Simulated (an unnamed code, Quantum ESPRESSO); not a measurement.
# Al(111) under a row of overlayers, part 2 of 7

Aim: how a monolayer of each of several elements shifts the work function of Al(111).

Quantum ESPRESSO 7.5; plane-wave DFT, PBE, GBRV ultrasoft pseudopotentials; geometry by the unnamed code with PAW datasets.

So far. Step 2 (Relaxation with the unnamed code, clean face):  Held were the atoms numbered 1, 2 and 3; the forces quoted are those on the free ones.

### 3. SCF with pw.x, clean face

Open boundaries by another road: assume_isolated = 'esm' with bc1, the slab centred on z = 0.

Level of this step: plane-wave DFT, PBE, GBRV ultrasoft pseudopotentials (Quantum ESPRESSO 7.5).

Contents of clean.esm.in:

```
&control
  prefix = 'clean.esm'
  outdir = './out'
  pseudo_dir = './pseudo'
  calculation = 'scf'
  tprnfor = .true.
/
&system
  ibrav = 0
  nat = 5
  ntyp = 1
  ecutwfc = 40
  ecutrho = 200
  occupations = 'smearing'
  smearing = 'mv'
  degauss = 0.02
  assume_isolated = 'esm'
  esm_bc = 'bc1'
/
&electrons
  conv_thr = 1e-07
  mixing_beta = 0.4
  electron_maxstep = 120
  mixing_mode = 'local-TF'
/
ATOMIC_SPECIES
  Al  26.9815  al_pbe_v1.uspp.F.UPF
CELL_PARAMETERS angstrom
  2.86378246382125 0.00000000000000 0.00000000000000
  1.43189123191063 2.48010836458159 0.00000000000000
  0.00000000000000 0.00000000000000 25.35307436090000
ATOMIC_POSITIONS crystal
  Al  0.666666666667 0.666666666667 -0.184741999732
  Al  0.000000000000 0.000000000000 -0.092513792732
  Al  0.333333333333 0.333333333333 -0.000285585732
  Al  0.666666666667 0.666666666667 0.091613756870
  Al  0.000000000000 -0.000000000000 0.184741999732
K_POINTS automatic
  12 12 1 0 0 0
```

Command:

```sh
$ OMP_NUM_THREADS=1 mpirun -n 2 pw.x -nk 2 -in clean.esm.in > clean.esm.out
```

Log:

```text
Program PWSCF v.7.5 starts
[citation notice left out]

     Parallel version (MPI & OpenMP), running on       2 processor cores
     Number of MPI processes:                 2
     Threads/MPI process:                     1

     MPI processes distributed on     1 nodes
[...]
Current dimensions of program PWSCF are:
     Max number of different atomic species (ntypx) = 10
     Max number of k-points (npk) =  40000
     Max angular momentum in pseudopotentials (lmaxx) =  4
     Message from routine setup:
     using ibrav=0 with symmetry is DISCOURAGED, use correct ibrav instead

     K-points division:     npool     =       2
     Subspace diagonalization in iterative solution of the eigenvalue problem:
     a serial algorithm will be used

     G-vector sticks info
     --------------------
     sticks:   dense  smooth     PW     G-vecs:    dense   smooth      PW
     Sum         409     313    109                57983    41341    7729

     Using Slab Decomposition

     bravais-lattice index     =            0
     lattice parameter (alat)  =       5.4118  a.u.
     unit-cell volume          =    1215.1724 (a.u.)^3
     number of atoms/cell      =            5
     number of atomic types    =            1
     number of electrons       =        15.00
     number of Kohn-Sham states=           12
     kinetic-energy cutoff     =      40.0000  Ry
     charge density cutoff     =     200.0000  Ry
     scf convergence threshold =      1.0E-07
     mixing beta               =       0.4000
     number of iterations used =            8  local-TF  mixing
     Exchange-correlation= SLA  PW   PBE  PBE
                           (   1   4   3   4   0   0   0)

     Effective Screening Medium Method
     =================================
     Boundary Conditions: Vacuum-Slab-Vacuum
     total charge in unit cell        =   0.0000
     grid points for fit at edges     =        4

     celldm(1)=   5.411765  celldm(2)=   0.000000  celldm(3)=   0.000000
     celldm(4)=   0.000000  celldm(5)=   0.000000  celldm(6)=   0.000000

     crystal axes: (cart. coord. in units of alat)
               a(1) = (   1.000000   0.000000   0.000000 )
               a(2) = (   0.500000   0.866025   0.000000 )
               a(3) = (   0.000000   0.000000   8.853003 )

     reciprocal axes: (cart. coord. in units 2 pi/alat)
               b(1) = (  1.000000 -0.577350  0.000000 )
               b(2) = (  0.000000  1.154701  0.000000 )
               b(3) = (  0.000000  0.000000  0.112956 )

     PseudoPot. # 1 for Al read from file:
     ./pseudo/al_pbe_v1.uspp.F.UPF
     Pseudo is Ultrasoft + core correction, Zval =  3.0
     Generated by new atomic code, or converted to UPF format
     Using radial grid of  893 points,  3 beta functions with:
                l(1) =   0
                l(2) =   1
                l(3) =   2
     Q(r) pseudized with  8 coefficients,  rinner =    0.900   0.900   0.900
                                                       0.900   0.900

     atomic species   valence    mass     pseudopotential
     Al                3.00    26.98150     Al( 1.00)

      6 Sym. Ops. (no inversion) found

   Cartesian axes

     site n.     atom                  positions (alat units)
         1        Al     tau(   1) = (   1.0000000   0.5773503  -1.6355215  )
         2        Al     tau(   2) = (   0.0000000   0.0000000  -0.8190249  )
         3        Al     tau(   3) = (   0.5000000   0.2886751  -0.0025283  )
         4        Al     tau(   4) = (   1.0000000   0.5773503   0.8110569  )
         5        Al     tau(   5) = (   0.0000000   0.0000000   1.6355215  )

     number of k points=    19  Marzari-Vanderbilt smearing, width (Ry)=  0.0200
                       cart. coord. in units 2pi/alat
        k(    1) = (   0.0000000   0.0000000   0.0000000), wk =   0.0138889
        k(    2) = (   0.0000000   0.0962250   0.0000000), wk =   0.0833333
        k(    3) = (   0.0000000   0.1924501   0.0000000), wk =   0.0833333
        k(    4) = (   0.0000000   0.2886751   0.0000000), wk =   0.0833333
        k(    5) = (   0.0000000   0.3849002   0.0000000), wk =   0.0833333
        k(    6) = (   0.0000000   0.4811252   0.0000000), wk =   0.0833333
        k(    7) = (   0.0000000  -0.5773503   0.0000000), wk =   0.0416667
        k(    8) = (   0.0833333   0.1443376   0.0000000), wk =   0.0833333
        k(    9) = (   0.0833333   0.2405626   0.0000000), wk =   0.1666667
        k(   10) = (   0.0833333   0.3367877   0.0000000), wk =   0.1666667
[...]
k(   19) = (   0.3333333  -0.5773503   0.0000000), wk =   0.0277778

     Dense  grid:    57983 G-vectors     FFT dimensions: (  25,  25, 216)

     Smooth grid:    41341 G-vectors     FFT dimensions: (  24,  24, 200)

     Initial potential from superposition of free atoms

     starting charge      14.9877, renormalised to      15.0000

     negative rho (up, down):  1.603E-04 0.000E+00
     Starting wfcs are   20 randomized atomic wfcs

     Self-consistent Calculation

     iteration #  1     ecut=    40.00 Ry     beta= 0.40
     Davidson diagonalization with overlap
     ethr =  1.00E-02,  avg # of iterations =  5.1

     negative rho (up, down):  4.172E-06 0.000E+00

     total energy              =     -33.34329044 Ry
     estimated scf accuracy    <       0.20316059 Ry

     iteration #  2     ecut=    40.00 Ry     beta= 0.40
[...]
negative rho (up, down):  2.162E-08 0.000E+00

[...]
total energy              =     -33.47081276 Ry
     estimated scf accuracy    <       0.19271179 Ry

     iteration #  3     ecut=    40.00 Ry     beta= 0.40
[...]
total energy              =     -33.46138138 Ry
     estimated scf accuracy    <       0.11551806 Ry

     iteration #  4     ecut=    40.00 Ry     beta= 0.40
[...]
negative rho (up, down):  7.773E-06 0.000E+00

[...]
total energy              =     -33.46811620 Ry
     estimated scf accuracy    <       0.01383837 Ry

     iteration #  5     ecut=    40.00 Ry     beta= 0.40
[...]
c_bands:  3 eigenvalues not converged
     c_bands:  3 eigenvalues not converged
     c_bands:  3 eigenvalues not converged
     c_bands:  1 eigenvalues not converged
[...]
total energy              =     -33.48531379 Ry
     estimated scf accuracy    <       0.00455436 Ry

     iteration #  6     ecut=    40.00 Ry     beta= 0.40
[...]
c_bands:  3 eigenvalues not converged
     c_bands:  4 eigenvalues not converged
     c_bands:  3 eigenvalues not converged
     c_bands:  1 eigenvalues not converged
[...]
total energy              =     -33.48890187 Ry
     estimated scf accuracy    <       0.00675645 Ry

     iteration #  7     ecut=    40.00 Ry     beta= 0.40
[...]
c_bands:  2 eigenvalues not converged
     c_bands:  1 eigenvalues not converged
[...]
total energy              =     -33.49116295 Ry
     estimated scf accuracy    <       0.04254033 Ry

     iteration #  8     ecut=    40.00 Ry     beta= 0.40
[...]
c_bands:  1 eigenvalues not converged
[...]
total energy              =     -33.48730358 Ry
     estimated scf accuracy    <       0.04521826 Ry

     iteration #  9     ecut=    40.00 Ry     beta= 0.40
[...]
total energy              =     -33.48736666 Ry
     estimated scf accuracy    <       0.01017868 Ry

     iteration # 10     ecut=    40.00 Ry     beta= 0.40
[...]
c_bands:  1 eigenvalues not converged
[...]
negative rho (up, down):  2.059E-06 0.000E+00

[...]
total energy              =     -33.48598681 Ry
     estimated scf accuracy    <       0.00855974 Ry

     iteration # 11     ecut=    40.00 Ry     beta= 0.40
[...]
c_bands:  3 eigenvalues not converged
     c_bands:  1 eigenvalues not converged
[...]
negative rho (up, down):  2.144E-05 0.000E+00

[...]
total energy              =     -33.49043723 Ry
     estimated scf accuracy    <       0.05844247 Ry

     iteration # 12     ecut=    40.00 Ry     beta= 0.40
[...]
c_bands:  1 eigenvalues not converged
[...]
negative rho (up, down):  8.883E-04 0.000E+00

[...]
total energy              =     -33.48256648 Ry
     estimated scf accuracy    <       0.03565953 Ry

     iteration # 13     ecut=    40.00 Ry     beta= 0.40
[...]
c_bands:  4 eigenvalues not converged
[...]
negative rho (up, down):  8.253E-04 0.000E+00

[...]
total energy              =     -33.48595255 Ry
     estimated scf accuracy    <       0.00035602 Ry

     iteration # 14     ecut=    40.00 Ry     beta= 0.40
[...]
c_bands:  1 eigenvalues not converged
     c_bands:  2 eigenvalues not converged
     c_bands:  1 eigenvalues not converged
     c_bands:  2 eigenvalues not converged
     c_bands:  3 eigenvalues not converged
     c_bands:  1 eigenvalues not converged
[...]
negative rho (up, down):  7.225E-04 0.000E+00

[...]
total energy              =     -33.48651787 Ry
     estimated scf accuracy    <       0.00116844 Ry

[...]
iteration # 23     ecut=    40.00 Ry     beta= 0.40
[...]
negative rho (up, down):  2.356E-04 0.000E+00

[...]
total energy              =     -33.48619575 Ry
     estimated scf accuracy    <       0.00001167 Ry

     iteration # 24     ecut=    40.00 Ry     beta= 0.40
[...]
negative rho (up, down):  1.048E-04 0.000E+00

[...]
total energy              =     -33.48618566 Ry
     estimated scf accuracy    <       0.00003904 Ry

     iteration # 25     ecut=    40.00 Ry     beta= 0.40
[...]
negative rho (up, down):  1.312E-04 0.000E+00

[...]
total energy              =     -33.48616730 Ry
     estimated scf accuracy    <       0.00000198 Ry

     iteration # 26     ecut=    40.00 Ry     beta= 0.40
[...]
c_bands:  1 eigenvalues not converged
[...]
negative rho (up, down):  1.698E-04 0.000E+00

[...]
total energy              =     -33.48615935 Ry
     estimated scf accuracy    <       0.00000016 Ry

     iteration # 27     ecut=    40.00 Ry     beta= 0.40
[...]
c_bands:  1 eigenvalues not converged
[...]
negative rho (up, down):  1.654E-04 0.000E+00

[...]
total energy              =     -33.48616073 Ry
     estimated scf accuracy    <       0.00000094 Ry

     iteration # 28     ecut=    40.00 Ry     beta= 0.40
[...]
negative rho (up, down):  1.718E-04 0.000E+00

[...]
total energy              =     -33.48615980 Ry
     estimated scf accuracy    <       0.00000065 Ry

     iteration # 29     ecut=    40.00 Ry     beta= 0.40
[...]
negative rho (up, down):  1.783E-04 0.000E+00

[...]
total energy              =     -33.48615728 Ry
     estimated scf accuracy    <       0.00000121 Ry

     iteration # 30     ecut=    40.00 Ry     beta= 0.40
[...]
negative rho (up, down):  1.863E-04 0.000E+00

[...]
End of self-consistent calculation

          k = 0.0000 0.0000 0.0000 (  5293 PWs)   bands (ev):

   -14.9952 -14.2939 -13.1837 -11.6708  -9.7466  -7.7093  -5.2767  -2.9119
    -1.0822  -0.1108   0.0695   1.5991

          k = 0.0000 0.0962 0.0000 (  5287 PWs)   bands (ev):

   -14.8282 -14.1275 -13.0182 -11.5064  -9.5830  -7.5514  -5.1203  -2.7582
    -0.9242   0.0514   0.2329   1.7517

          k = 0.0000 0.1925 0.0000 (  5235 PWs)   bands (ev):

   -14.3282 -13.6292 -12.5227 -11.0146  -9.0940  -7.0788  -4.6559  -2.3116
    -0.4802   0.4961   0.6882   1.1630

          k = 0.0000 0.2887 0.0000 (  5207 PWs)   bands (ev):

   -13.4982 -12.8023 -11.7007 -10.1996  -8.2869  -6.2967  -3.9230  -2.1311
    -1.3302  -1.1993  -0.2268   0.4223

          k = 0.0000 0.3849 0.0000 (  5190 PWs)   bands (ev):

   -12.3435 -11.6520 -10.5585  -9.0703  -7.1870  -5.2811  -4.6065  -3.9102
    -2.8979  -2.5884  -1.4654  -0.3334

          k = 0.0000 0.4811 0.0000 (  5162 PWs)   bands (ev):

   -10.8718 -10.1875  -9.1089  -7.6685  -7.0361  -6.4560  -5.6454  -5.0680
    -3.7563  -3.7205  -1.9320  -1.2960

[...]
the Fermi energy is    -4.1061 ev

!    total energy              =     -33.48615720 Ry
     estimated scf accuracy    <       0.00000001 Ry
     smearing contrib. (-TS)   =      -0.00036205 Ry
     internal energy E=F+TS    =     -33.48579515 Ry

     The total energy is F=E-TS. E is the sum of the following terms:
     one-electron contribution =     832.96978689 Ry
     hartree contribution      =    -415.62064535 Ry
     xc contribution           =     -21.28282111 Ry
     ewald contribution        =    -429.55211557 Ry

     convergence has been achieved in  30 iterations

     negative rho (up, down):  1.863E-04 0.000E+00

     Forces acting on atoms (cartesian axes, Ry/au):

     atom    1 type  1   force =     0.00000000    0.00000000   -0.00217537
     atom    2 type  1   force =     0.00000000    0.00000000    0.00290893
     atom    3 type  1   force =     0.00000000    0.00000000   -0.00078613
     atom    4 type  1   force =     0.00000000    0.00000000    0.00002948
     atom    5 type  1   force =     0.00000000    0.00000000    0.00005747

     Total force =     0.003717     Total SCF correction =     0.000141

[...]
=------------------------------------------------------------------------------=
   JOB DONE.
=------------------------------------------------------------------------------=
[...]
```

Hardware: 2 MPI ranks of Arm Neoverse V2, shared host.

Read from the output:

| Property | Result |
| --- | --- |
| free energy | -455.6024 eV |
| Fermi energy | -4.106 eV |
| vacuum line at the lower end of the cell, over the Fermi level | 4.108 eV |
| vacuum line at the upper end of the cell, over the Fermi level | 4.104 eV |

The potential energy, planar mean oscillates, so the rows of the table below give means over windows of 2.35 Å about each position, cut where the curve ends. Its maxima inside the range that stand out by 2 % of the span (Å: eV): -3.5: -0.479, -1.2: -0.453, 1.2: -0.504, 3.5: -0.360. Its minima: -4.7: -14.2, -2.4: -14.2, 0.0: -14.2, 2.4: -14.2, 4.7: -14.2.

Electrostatic potential energy of an electron; zero at the Fermi level. The potential energy, planar mean by z; means over each step:

| z (Å) | potential energy, planar mean (eV) |
| --- | --- |
| -11.50 | 4.11 |
| -9.15 | 4.11 |
| -6.80 | 3.27 |
| -4.46 | -6.66 |
| -2.11 | -6.71 |
| 0.24 | -6.73 |
| 2.59 | -6.68 |
| 4.94 | -6.21 |
| 7.29 | 3.85 |
| 9.64 | 4.10 |
| 11.99 | 4.10 |

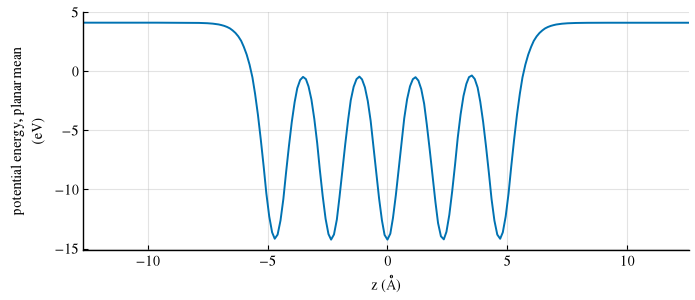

Potential energy, planar mean, plotted against z.

The vacuum levels are read from the outermost 0.7 Å of the cell on either side.

The run needed 30 iterations to bring the estimated error under 1e-07 Ry; the largest force on any atom, held or free, is 0.07 eV/Å.

Inside the slab this potential holds the local part of the pseudopotentials, which can be repulsive at the nuclei; only its value in the vacuum has a meaning of its own.

### 4. Projected density of states, clean face

Projections on atomic orbitals tell which layers and orbitals hold the states near the zero of energy.

Contents of clean.pdos.in:

```
&projwfc
  prefix = 'clean.esm'
  outdir = './out'
  filpdos = 'clean.pdos'
  Emin = -12.106
  Emax = -0.106
  DeltaE = 0.1
  ngauss = 0
  degauss = 0.01
/
```

Command:

```sh
$ OMP_NUM_THREADS=1 mpirun -n 2 projwfc.x -in clean.pdos.in > clean.pdos.out
```

Log:

```text
[banner, memory and clock lines left out]
Program PROJWFC v.7.5 starts

          URL

     ./out/clean.esm.save/

     IMPORTANT: XC functional enforced from input :
     Exchange-correlation= PBE
                           (   1   4   3   4   0   0   0)
     Any further DFT definition will be discarded
     Please, verify this is what you really want

     negative rho (up, down):  1.863E-04 0.000E+00

     Gaussian broadening (read from input): ngauss,degauss=   0    0.010000

     Calling projwave ....

  Problem Sizes
  natomwfc =           20
  nbnd     =           12
  nkstot   =           19
  npwx     =         2646
  nkb      =           45

     Atomic states used for projection
     (read from pseudopotential files):

     state #   1: atom   1 (Al ), wfc  1 (l=0 m= 1)
     state #   2: atom   1 (Al ), wfc  2 (l=1 m= 1)
     state #   3: atom   1 (Al ), wfc  2 (l=1 m= 2)
     state #   4: atom   1 (Al ), wfc  2 (l=1 m= 3)
     state #   5: atom   2 (Al ), wfc  1 (l=0 m= 1)
     state #   6: atom   2 (Al ), wfc  2 (l=1 m= 1)
     state #   7: atom   2 (Al ), wfc  2 (l=1 m= 2)
     state #   8: atom   2 (Al ), wfc  2 (l=1 m= 3)
     state #   9: atom   3 (Al ), wfc  1 (l=0 m= 1)
     state #  10: atom   3 (Al ), wfc  2 (l=1 m= 1)
     state #  11: atom   3 (Al ), wfc  2 (l=1 m= 2)
     state #  12: atom   3 (Al ), wfc  2 (l=1 m= 3)
     state #  13: atom   4 (Al ), wfc  1 (l=0 m= 1)
     state #  14: atom   4 (Al ), wfc  2 (l=1 m= 1)
     state #  15: atom   4 (Al ), wfc  2 (l=1 m= 2)
     state #  16: atom   4 (Al ), wfc  2 (l=1 m= 3)
     state #  17: atom   5 (Al ), wfc  1 (l=0 m= 1)
     state #  18: atom   5 (Al ), wfc  2 (l=1 m= 1)
     state #  19: atom   5 (Al ), wfc  2 (l=1 m= 2)
     state #  20: atom   5 (Al ), wfc  2 (l=1 m= 3)

[... projections of each state ...]
Lowdin Charges:

     Atom #   1: total charge =   2.9436, s =  1.0267,
     Atom #   1: total charge =   2.9436, p =  1.9169, pz=  0.5751, px=  0.6709, py=  0.6709,
     Atom #   2: total charge =   2.9561, s =  0.9417,
     Atom #   2: total charge =   2.9561, p =  2.0143, pz=  0.6756, px=  0.6694, py=  0.6694,
     Atom #   3: total charge =   2.9606, s =  0.9468,
     Atom #   3: total charge =   2.9606, p =  2.0138, pz=  0.6825, px=  0.6657, py=  0.6657,
     Atom #   4: total charge =   2.9565, s =  0.9431,
     Atom #   4: total charge =   2.9565, p =  2.0134, pz=  0.6747, px=  0.6694, py=  0.6694,
     Atom #   5: total charge =   2.9439, s =  1.0294,
     Atom #   5: total charge =   2.9439, p =  1.9146, pz=  0.5724, px=  0.6711, py=  0.6711,
     Spilling Parameter:   0.0160

Note: The following floating-point exceptions are signalling: IEEE_DIVIDE_BY_ZERO IEEE_UNDERFLOW_FLAG
Note: The following floating-point exceptions are signalling: IEEE_DIVIDE_BY_ZERO IEEE_UNDERFLOW_FLAG
```

Numbers from this step:

| Item | Value |
| --- | --- |
| spilling of the projection | 0.016 |

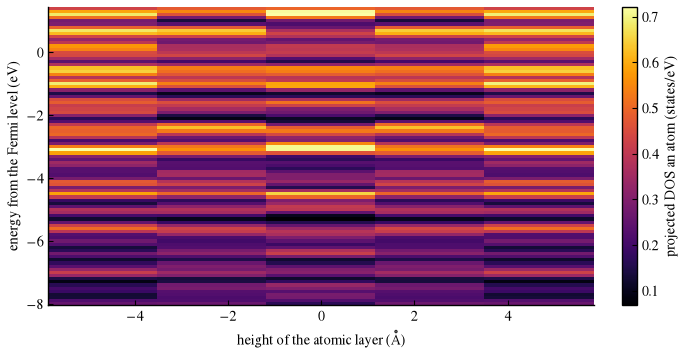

Projected DOS an atom over height of the atomic layer and energy from the Fermi level. Columns are the atomic layers from the bottom up.

The atomic orbitals miss 1.6 % of the occupied states; for empty states the projections can miss much more.

(Part 2 of 7 ends here.)

[Logs are printed without paths, hosts, clocks, repeated set-up lines and the standing remarks that a program may print on its own settings, such as how far it seeks lower states.]

[Hosts, paths, dates, database ids (printed as entryN), source tags and the programs' standing remarks are cut or masked in the printed files.]

[Maps of the electrostatic potential energy from the unnamed code leave out the sawtooth potential of an applied field or a dipole correction, so their vacuum need not be flat; planar profiles and work functions include it.]
